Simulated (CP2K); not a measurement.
**r2SCAN/6-31G(d) (spherical functions) run of CH3F3Si (methyltrifluorosilane)**

What is the energy change on altering one bond length of CH3F3Si (methyltrifluorosilane) at r2SCAN/6-31G* (spherical functions)? 

The calculation is run with CP2K 2026.2.

2 further runs of the same task are left out: 2 that didn't finish.

### Step 1. The molecule

The species is CH3F3Si (8 atoms), meant as a singlet with charge 0. As SMILES, `C[Si](F)(F)F`. Geometry: relaxed at PBE0-D4/def2-TZVP.

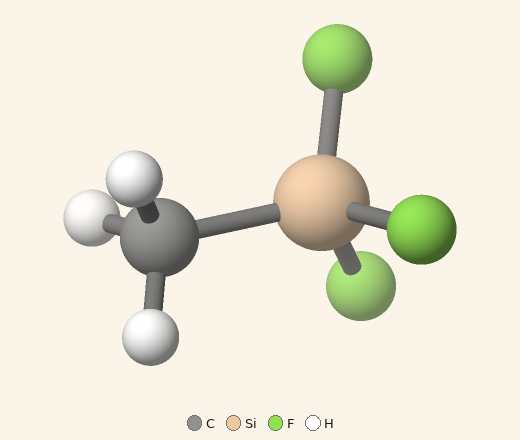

The structure, seen from a chosen angle (carbon grey, silicon light orange, fluorine green, hydrogen white).

### Step 2. The energy at r2SCAN/6-31G(d) (spherical functions)

Input file run.inp:

```
&global
  project_name run
  run_type ENERGY
  print_level MEDIUM
&end global

&force_eval
  method Quickstep
  &dft
    basis_set_file_name ./6_31gs.basis
    potential_file_name POTENTIAL
    # Quickstep
    &qs
      method GAPW
      eps_default 1.0E-10
    &end qs
    # real-space grids
    &mgrid
      cutoff 280
      rel_cutoff 50
      ngrids 4
    &end mgrid
    &poisson
      periodic NONE
      poisson_solver MULTIPOLE
    &end poisson
    # SCF settings
    &scf
      scf_guess ATOMIC
      eps_scf 1.0E-07
      max_scf 80
      added_mos 5
      &diagonalization
        algorithm STANDARD
      &end diagonalization
      &mixing
        method DIRECT_P_MIXING
        alpha 0.4
      &end mixing
    &end scf
    &xc
      &xc_functional
        &mgga_x_r2scan
        &end mgga_x_r2scan
        &mgga_c_r2scan
        &end mgga_c_r2scan
      &end xc_functional
    &end xc
    &print
      &moments
        periodic F
        reference COM
        max_moment 1
      &end moments
      &mo ON
        energies T
        occupation_numbers T
        ndigits 6
        &each
          qs_scf 0
        &end each
        add_last NUMERIC
      &end mo
      &lowdin ON
      &end lowdin
      &hirshfeld OFF
      &end hirshfeld
      &mo_molden ON
        ndigits 8
      &end mo_molden
    &end print
  &end dft
  # structure
  &subsys
    &cell
      abc 10.6 9.9 10.5
      periodic NONE
    &end cell
    &coord
      UNIT bohr
      C     -1.5217964    -0.3452530     0.9902165
      Si     1.3280995     0.2673962    -0.8624710
      F      3.7291855    -1.0340581     0.3386389
      F      1.0760101    -0.7615596    -3.6517068
      F      1.9161823     3.1860782    -1.0540892
      H     -1.8938835    -2.3719842     1.0950963
      H     -1.3044779     0.3777563     2.9103672
      H     -3.1554647     0.5739098     0.1283124
    &end coord
    &topology
      &center_coordinates
      &end center_coordinates
    &end topology
    &kind C
      basis_set 6-31Gs
      potential ALL
      lebedev_grid 194
      radial_grid 100
    &end kind
    &kind Si
      basis_set 6-31Gs
      potential ALL
      lebedev_grid 194
      radial_grid 100
    &end kind
    &kind F
      basis_set 6-31Gs
      potential ALL
      lebedev_grid 194
      radial_grid 100
    &end kind
    &kind H
      basis_set 6-31Gs
      potential ALL
      lebedev_grid 194
      radial_grid 100
    &end kind
  &end subsys
&end force_eval
```

Command:

```console
$ OMP_NUM_THREADS=1 cp2k.psmp -i run.inp > run.out 2>&1
```

Output:

```text
CP2K| version string:                                       CP2K version 2026.2
[...]
 GLOBAL| Method name                                                        CP2K
[...]
 GLOBAL| Run type                                                         ENERGY
[...]
 DFT| Spin restricted Kohn-Sham (RKS) calculation                            RKS
 DFT| Multiplicity                                                             1
[...]
 DFT| Charge                                                                   0
[...]
 FUNCTIONAL| MGGA_X_R2SCAN:
[...]
 FUNCTIONAL| MGGA_C_R2SCAN:
[...]
 QS| Method:                                                                GAPW
[...]
 QS| Density cutoff [a.u.]:                                                140.0
[...]
 QS| Relative density cutoff [a.u.]:                                        25.0
[...]
                             - Atoms:                                          8
[...]
                             - Spherical basis functions:                     80
[...]
 Number of electrons:                                                         50
[...]
     1 P_Mix/Diag. 0.40E+00    1.3     0.63302986      -629.3747189351 -6.29E+02
[...]
    13 DIIS/Diag.  0.20E-06    1.4     0.00000009      -628.9438427349  2.50E-12
  *** SCF run converged in    13 steps ***
[...]
  Overlap energy of the core charge distribution:               0.00000269013644
  Self energy of the core charge distribution:               -472.69474479478146
  Core Hamiltonian energy:                                   -181.32198068684107
  Hartree energy:                                             106.55516633224300
  Exchange-correlation energy:                                -19.44311046389014
[...]
                     Mulliken Population Analysis
 #  Atom  Element  Kind  Atomic population                           Net charge
       1     C        1          6.840187                             -0.840187
       2     Si       2         12.648941                              1.351059
       3     F        3          9.394589                             -0.394589
       4     F        3          9.394561                             -0.394561
       5     F        3          9.394299                             -0.394299
       6     H        4          0.775951                              0.224049
       7     H        4          0.775820                              0.224180
       8     H        4          0.775652                              0.224348
 # Total charge                             50.000000                 -0.000000
[...]
  Dipole moment [Debye]
    X= -0.1877921E+01 Y= -0.4034441E+00 Z=  0.1220645E+01  Total=      2.2758143
 ENERGY| Total FORCE_EVAL ( QS ) energy [hartree]           -628.943842734865257
[...]
```

It took 19 s on 1 thread of Arm Neoverse V2, shared host; peak memory 0.61 GiB.

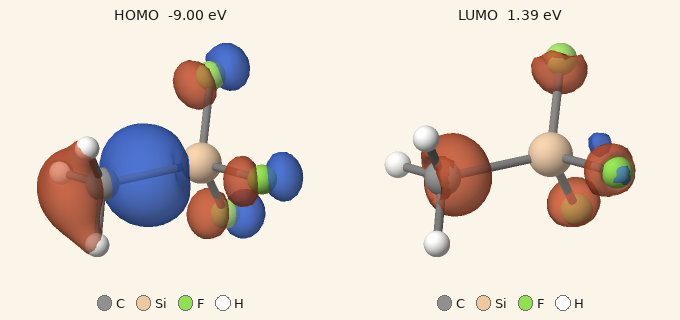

Frontier orbitals of this run, surfaces at ±0.2 Å^-3/2.

### Step 3. The distorted shape

Input file qs.inp:

```
&GLOBAL
   PROJECT_NAME qs
   RUN_TYPE ENERGY
   PRINT_LEVEL MEDIUM
&END GLOBAL
&FORCE_EVAL
   METHOD Quickstep
   &DFT
      BASIS_SET_FILE_NAME ./6_31gs.basis
      POTENTIAL_FILE_NAME POTENTIAL
      # Quickstep
      &QS
         METHOD GAPW
         EPS_DEFAULT 1.0E-10
      &END QS
      &MGRID
         CUTOFF 280
         REL_CUTOFF 50
         NGRIDS 4
      &END MGRID
      # no periodic images
      &POISSON
         PERIODIC NONE
         POISSON_SOLVER MULTIPOLE
      &END POISSON
      &SCF
         SCF_GUESS ATOMIC
         EPS_SCF 1.0E-07
         MAX_SCF 40
         &OT
            MINIMIZER CG
            PRECONDITIONER FULL_SINGLE_INVERSE
         &END OT
         &OUTER_SCF
            EPS_SCF 1.0E-07
            MAX_SCF 10
         &END OUTER_SCF
      &END SCF
      &XC
         &XC_FUNCTIONAL
            &MGGA_X_R2SCAN
            &END MGGA_X_R2SCAN
            &MGGA_C_R2SCAN
            &END MGGA_C_R2SCAN
         &END XC_FUNCTIONAL
      &END XC
      &PRINT
         &MOMENTS
            PERIODIC F
            REFERENCE COM
            MAX_MOMENT 1
         &END MOMENTS
         &MO_CUBES
            NLUMO 3
            NHOMO -1
            WRITE_CUBE F
         &END MO_CUBES
         &LOWDIN ON
         &END LOWDIN
         &HIRSHFELD OFF
         &END HIRSHFELD
         &MO_MOLDEN ON
            NDIGITS 8
            NLUMO 3
         &END MO_MOLDEN
      &END PRINT
   &END DFT
   # atoms, cell and kinds
   &SUBSYS
      # box in angstrom
      &CELL
         ABC 11.7 9.9 10.5
         PERIODIC NONE
      &END CELL
      &COORD
         UNIT bohr
         C     -3.4426615     0.6959087     0.0293304
         Si    -0.5927655     1.3085579    -1.8233571
         F      3.7291855    -1.0340581     0.3386389
         F     -0.8448550     0.2796020    -4.6125928
         F     -0.0046827     4.2272399    -2.0149753
         H     -3.8147486    -1.3308226     0.1342102
         H     -3.2253430     1.4189179     1.9494812
         H     -5.0763297     1.6150714    -0.8325736
      &END COORD
      &TOPOLOGY
         &CENTER_COORDINATES
         &END CENTER_COORDINATES
      &END TOPOLOGY
      &KIND C
         BASIS_SET 6-31Gs
         POTENTIAL ALL
         LEBEDEV_GRID 194
         RADIAL_GRID 100
      &END KIND
      &KIND Si
         BASIS_SET 6-31Gs
         POTENTIAL ALL
         LEBEDEV_GRID 194
         RADIAL_GRID 100
      &END KIND
      &KIND F
         BASIS_SET 6-31Gs
         POTENTIAL ALL
         LEBEDEV_GRID 194
         RADIAL_GRID 100
      &END KIND
      &KIND H
         BASIS_SET 6-31Gs
         POTENTIAL ALL
         LEBEDEV_GRID 194
         RADIAL_GRID 100
      &END KIND
   &END SUBSYS
&END FORCE_EVAL
```

Command:

```console
$ OMP_NUM_THREADS=1 cp2k.psmp qs.inp > qs.out
```

Output, shortened:

```text
CP2K| version string:                                       CP2K version 2026.2
[...]
 GLOBAL| Method name                                                        CP2K
[...]
 GLOBAL| Run type                                                         ENERGY
[...]
 DFT| Spin restricted Kohn-Sham (RKS) calculation                            RKS
 DFT| Multiplicity                                                             1
[...]
 DFT| Charge                                                                   0
[...]
 FUNCTIONAL| MGGA_X_R2SCAN:
[...]
 FUNCTIONAL| MGGA_C_R2SCAN:
[...]
 QS| Method:                                                                GAPW
[...]
 QS| Density cutoff [a.u.]:                                                140.0
[...]
 QS| Relative density cutoff [a.u.]:                                        25.0
[...]
                             - Atoms:                                          8
[...]
                             - Spherical basis functions:                     80
[...]
 Number of electrons:                                                         50
[...]
     1 OT CG       0.80E-01    1.3     0.74031891      -597.3331193044 -5.97E+02
[...]
     4 OT CG       0.36E-03    1.4     0.00000009      -628.7460920547 -1.90E-08
  *** SCF run converged in     4 steps ***
[...]
  Overlap energy of the core charge distribution:               0.00000263714555
  Self energy of the core charge distribution:               -472.69474479478146
  Core Hamiltonian energy:                                   -181.77553653490423
  Hartree energy:                                             107.20179057032604
  Exchange-correlation energy:                                -19.31786992279131
[...]
                     Mulliken Population Analysis
 #  Atom  Element  Kind  Atomic population                           Net charge
       1     C        1          6.817582                             -0.817582
       2     Si       2         12.807018                              1.192982
       3     F        3          9.428879                             -0.428879
       4     F        3          9.354027                             -0.354027
       5     F        3          9.353702                             -0.353702
[...]
 HOMO - LUMO gap [eV] :    1.695802
 ENERGY| Total FORCE_EVAL ( QS ) energy [hartree]           -628.746092054652536
[...]
```

Wall time 9 min (1 thread of Arm Neoverse V2, shared host); peak memory 0.66 GiB.

### Step 4. What came out

Level: r2SCAN/6-31G* (spherical functions).

| quantity | value |
| --- | --- |
| first shape: total energy | -628.94384 Eh |
| first shape: dipole moment | 2.28 D |
| first shape: HOMO energy | -9.00 eV |
| first shape: LUMO energy | 1.39 eV |
| first shape: HOMO–LUMO gap | 10.39 eV |
| distorted shape: total energy | -628.74609 Eh |
| distorted shape: dipole moment | 6.01 D |
| distorted shape: HOMO energy | -5.88 eV |
| distorted shape: LUMO energy | -4.18 eV |
| distorted shape: HOMO–LUMO gap | 1.70 eV |
| energy change with the Si2–F3 bond stretched from 1.579 to 2.842 Å | 5.381 eV |

**Reading.** One bond (distorted shape) is far stretched, which a spin-restricted single reference describes badly; a broken-symmetry solution may lie lower. With the Si2–F3 bond stretched from 1.579 to 2.842 Å the energy rises by 5.38 eV (124 kcal/mol). The first shape isn't relaxed at this level, so the change isn't measured from a minimum. A restricted reference can't describe the breaking bond well at this length.
